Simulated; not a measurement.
**SiH₂Br₂O: geometry optimisation**

The task: find the minimum of SiH₂Br₂O nearest to the start.

Program: an electronic-structure code. Level of theory: RKS wB97X-V/def2-SVP. These are calculated values, not measurements.

## 1. The system as given

SMILES `O[SiH](Br)Br`, 6 atoms, charge 0, spin multiplicity 1.

Atoms are counted from 1 here; the program's logs count them from 0.

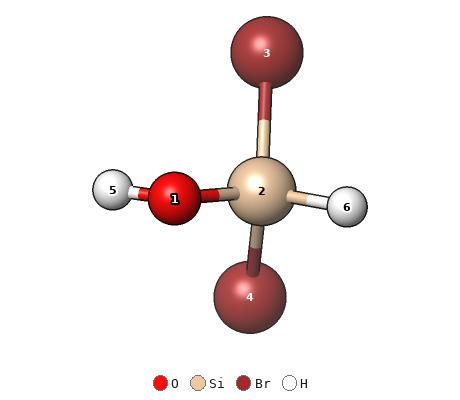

As it starts; colours as in the key; atoms are numbered from 1 in the order of the file.

Coordinates:

```
O     0.5019    1.2529   -0.3488
Si    0.0248   -0.1866    0.3276
Br    0.9604   -1.9300   -0.7152
Br   -2.1956   -0.4381    0.2314
H     0.2836    1.3897   -1.2886
H     0.4670   -0.1518    1.7475
```

## 2. Relaxation

File input.yaml:

```yaml
crystal:
  periodic: [false, false, false]
  atoms:
    - { symbol: O, position_ang: [0.501892, 1.252898, -0.348792] }
    - { symbol: Si, position_ang: [0.02475, -0.186631, 0.327634] }
    - { symbol: Br, position_ang: [0.960406, -1.930006, -0.715243] }
    - { symbol: Br, position_ang: [-2.195564, -0.438136, 0.231378] }
    - { symbol: H, position_ang: [0.283586, 1.389716, -1.288619] }
    - { symbol: H, position_ang: [0.46703, -0.151842, 1.747543] }
basis:
  gaussian: { orbitals: def2-SVP }
hamiltonian:
  xc: { name: wB97X-V }
output:
  forces: true
relax:
  f_tol: 0.003
  max_steps: 120
```

On the command line:

```
$ dft run input.yaml --threads 1 --pin off --max-ram 2560MiB --backend cpu --events-out ev --progress --plain --runs-dir out
```

Standard output:

```text
Warning: RAYON_NUM_THREADS=1 ignored (pool sized by the plan → 1); use --threads N
The last accepted step is kept in <dir> (removed where the run ends without a failure and the disk answers)
Engine: dft, aarch64-unknown-linux-gnu
Functional definition: wB97X-V
  parameter omega = 0.3/bohr
  parameter cx = 0.167
  parameter cx1 = 0.603
  parameter cx2 = 1.194
  parameter css0 = 0.556
  parameter css1 = -0.257
  parameter cos0 = 1.219
  parameter cos1 = -1.850
  parameter b = 6.0
  parameter c = 0.01
  exchange = spin_sum(e_x_unif_sr(omega)*poly(b97_u_x, 1 - cx, cx1, cx2)) + cx*exact_x_sr(omega) + exact_x_lr(omega)
  correlation = spin_sum(e_c_pw_same_spin*poly(b97_u_same, css0, css1))
      + integral(e_c_pw_opposite_spin*poly(b97_u_opposite, cos0, cos1)) + vv10(b, c)
1078 factors; integrals over basis functions are off by at most 2.2e-4 eV
315 factors; integrals over basis functions are off by at most 4.2e-7 eV
mean field evaluation 1: about -150014.4028 eV, gradient 4.2e1 eV
mean field evaluation 2: about -150013.9080 eV, gradient 4.7e1 eV
mean field evaluation 4: about -150017.7573 eV, gradient 1.2e0 eV
mean field evaluation 8: about -150017.7651 eV, gradient 1.7e-2 eV
mean field -150017.76513105 eV, -5513.0511828726 hartree, gradient 8.2e-6 eV, S^2 0.000000; 0 other end points of the search recorded, 0 dependent functions left out
the calculation of the forces begins
reference -150017.76512964 eV, -5513.0511828208 hartree; 47, 47 occupied and 59, 59 virtual orbitals, 1078 factors
relax step   1: F+E_penalty+E_count = -150017.76513105 eV  Δ(F+E_penalty+E_count) = +0.000e0 eV  max|allowed force component| = 4.682e-1 eV/Å  Δτ_max = 0.0000 Å  (26 SCF iters, accepted)
these checks for a lower state are left out or cut short: starts, cluster_reference, orbital_swaps, neighbouring_geometries, increment
1078 factors; integrals over basis functions are off by at most 2.1e-4 eV
315 factors; integrals over basis functions are off by at most 4.2e-7 eV
mean field evaluation 16: about -150017.7704 eV, gradient 2.6e0 eV
mean field -150017.78298109 eV, -5513.0518388494 hartree, gradient 2.9e-5 eV, S^2 0.000000; 0 other end points of the search recorded, 0 dependent functions left out
the calculation of the forces begins
reference -150017.78297969 eV, -5513.0518387980 hartree; 47, 47 occupied and 59, 59 virtual orbitals, 1078 factors
relax step   2: F+E_penalty+E_count = -150017.78298109 eV  Δ(F+E_penalty+E_count) = -1.785e-2 eV  max|allowed force component| = 2.602e-1 eV/Å  Δτ_max = 0.0347 Å  (27 SCF iters, accepted)
these checks for a lower state are left out or cut short: starts, cluster_reference, orbital_swaps, neighbouring_geometries, increment
1078 factors; integrals over basis functions are off by at most 2.1e-4 eV
315 factors; integrals over basis functions are off by at most 4.2e-7 eV
mean field -150017.78506003 eV, -5513.0519152493 hartree, gradient 2.6e-5 eV, S^2 0.000000; 0 other end points of the search recorded, 0 dependent functions left out
the calculation of the forces begins
reference -150017.78505863 eV, -5513.0519151978 hartree; 47, 47 occupied and 59, 59 virtual orbitals, 1078 factors
relax step   3: F+E_penalty+E_count = -150017.78506003 eV  Δ(F+E_penalty+E_count) = -2.079e-3 eV  max|allowed force component| = 1.429e-1 eV/Å  Δτ_max = 0.0091 Å  (27 SCF iters, accepted)
these checks for a lower state are left out or cut short: starts, cluster_reference, orbital_swaps, neighbouring_geometries, increment
1078 factors; integrals over basis functions are off by at most 2.1e-4 eV
315 factors; integrals over basis functions are off by at most 4.2e-7 eV
mean field -150017.78561684 eV, -5513.0519357115 hartree, gradient 2.0e-5 eV, S^2 0.000000; 0 other end points of the search recorded, 0 dependent functions left out
the calculation of the forces begins
reference -150017.78561544 eV, -5513.0519356600 hartree; 47, 47 occupied and 59, 59 virtual orbitals, 1078 factors
relax step   4: F+E_penalty+E_count = -150017.78561684 eV  Δ(F+E_penalty+E_count) = -5.568e-4 eV  max|allowed force component| = 5.163e-2 eV/Å  Δτ_max = 0.0038 Å  (25 SCF iters, accepted)
these checks for a lower state are left out or cut short: starts, cluster_reference, orbital_swaps, neighbouring_geometries, increment
1078 factors; integrals over basis functions are off by at most 2.1e-4 eV
315 factors; integrals over basis functions are off by at most 4.2e-7 eV
mean field evaluation 32: about -150017.7811 eV, gradient 6.4e-1 eV
mean field -150017.78615880 eV, -5513.0519556282 hartree, gradient 2.4e-5 eV, S^2 0.000000; 0 other end points of the search recorded, 0 dependent functions left out
the calculation of the forces begins
reference -150017.78615740 eV, -5513.0519555767 hartree; 47, 47 occupied and 59, 59 virtual orbitals, 1078 factors
relax step   5: F+E_penalty+E_count = -150017.78615880 eV  Δ(F+E_penalty+E_count) = -5.420e-4 eV  max|allowed force component| = 3.777e-2 eV/Å  Δτ_max = 0.0125 Å  (27 SCF iters, accepted)
these checks for a lower state are left out or cut short: starts, cluster_reference, orbital_swaps, neighbouring_geometries, increment
1078 factors; integrals over basis functions are off by at most 2.1e-4 eV
315 factors; integrals over basis functions are off by at most 4.2e-7 eV
mean field -150017.78624056 eV, -5513.0519586330 hartree, gradient 9.9e-6 eV, S^2 0.000000; 0 other end points of the search recorded, 0 dependent functions left out
the calculation of the forces begins
reference -150017.78623916 eV, -5513.0519585815 hartree; 47, 47 occupied and 59, 59 virtual orbitals, 1078 factors
relax step   6: F+E_penalty+E_count = -150017.78624056 eV  Δ(F+E_penalty+E_count) = -8.177e-5 eV  max|allowed force component| = 3.921e-3 eV/Å  Δτ_max = 0.0051 Å  (25 SCF iters, accepted)
these checks for a lower state are left out or cut short: starts, cluster_reference, orbital_swaps, neighbouring_geometries, increment
1078 factors; integrals over basis functions are off by at most 2.1e-4 eV
315 factors; integrals over basis functions are off by at most 4.2e-7 eV
mean field -150017.78624121 eV, -5513.0519586568 hartree, gradient 1.6e-5 eV, S^2 0.000000; 0 other end points of the search recorded, 0 dependent functions left out
the calculation of the forces begins
reference -150017.78623981 eV, -5513.0519586052 hartree; 47, 47 occupied and 59, 59 virtual orbitals, 1078 factors
relax step   7: F+E_penalty+E_count = -150017.78624121 eV  Δ(F+E_penalty+E_count) = -6.457e-7 eV  max|allowed force component| = 3.645e-4 eV/Å  Δτ_max = 0.0003 Å  (20 SCF iters, accepted)
1078 factors; integrals over basis functions are off by at most 2.1e-4 eV
315 factors; integrals over basis functions are off by at most 4.2e-7 eV
mean field -150017.78624121 eV, -5513.0519586568 hartree, gradient 1.6e-5 eV, S^2 0.000000; 1 other end points of the search recorded, 0 dependent functions left out
the calculation of the forces begins
reference -150017.78623981 eV, -5513.0519586052 hartree; 47, 47 occupied and 59, 59 virtual orbitals, 1078 factors
Total energy: -150017.78623981 eV, -5513.0519586052 hartree
Atom 0 at     0.489629     1.232330    -0.356492 Å, force     0.000069    -0.000111     0.000364 eV/Å
Atom 1 at     0.026454    -0.185648     0.332701 Å, force     0.000002    -0.000070    -0.000178 eV/Å
Atom 2 at     0.949641    -1.909121    -0.706048 Å, force    -0.000091     0.000055     0.000055 eV/Å
Atom 3 at    -2.171085    -0.434617     0.230425 Å, force     0.000132    -0.000028     0.000030 eV/Å
Atom 4 at     0.286419     1.392127    -1.285691 Å, force    -0.000065     0.000058    -0.000222 eV/Å
Atom 5 at     0.461041    -0.159073     1.739006 Å, force    -0.000046     0.000096    -0.000050 eV/Å
Dipole moment:     0.037007     0.169714    -0.143989 e Å
```

It took 2 min on 1 thread of Arm Neoverse V1, shared host; peak memory 0.38 GiB.

Step by step:

```csv
step,energy from step 1 (eV),largest force component (eV/Å)
1,0.0000,0.4682
2,-0.0179,0.2602
3,-0.0199,0.1429
4,-0.0205,0.0516
5,-0.0210,0.0378
6,-0.0211,0.0039
7,-0.0211,0.0004
```

Bonds that changed most:

```csv
bond,before (Å),after (Å),change (Å)
Si2–Br3,2.237,2.214,-0.023
Si2–Br4,2.237,2.214,-0.023
O1–Si2,1.661,1.643,-0.017
Si2–H6,1.488,1.472,-0.015
O1–H5,0.975,0.964,-0.010
```

## 3. What came out

| quantity | value |
| --- | --- |
| energy gained | 0.0211 eV |
| root mean square move | 0.019 Å |
| dipole moment | 1.08 D |

**Reading.** Bond lengths: O1–Si2 1.643 Å, O1–H5 0.964 Å, Si2–Br3 2.214 Å, Si2–Br4 2.214 Å, Si2–H6 1.472 Å. Angles: Si2–O1–H5 119.2°, O1–Si2–Br3 110.9°, O1–Si2–Br4 110.9°, O1–Si2–H6 107.6°, Br3–Si2–Br4 107.7°, Br3–Si2–H6 109.8°, Br4–Si2–H6 109.8°. No frequencies were computed here.
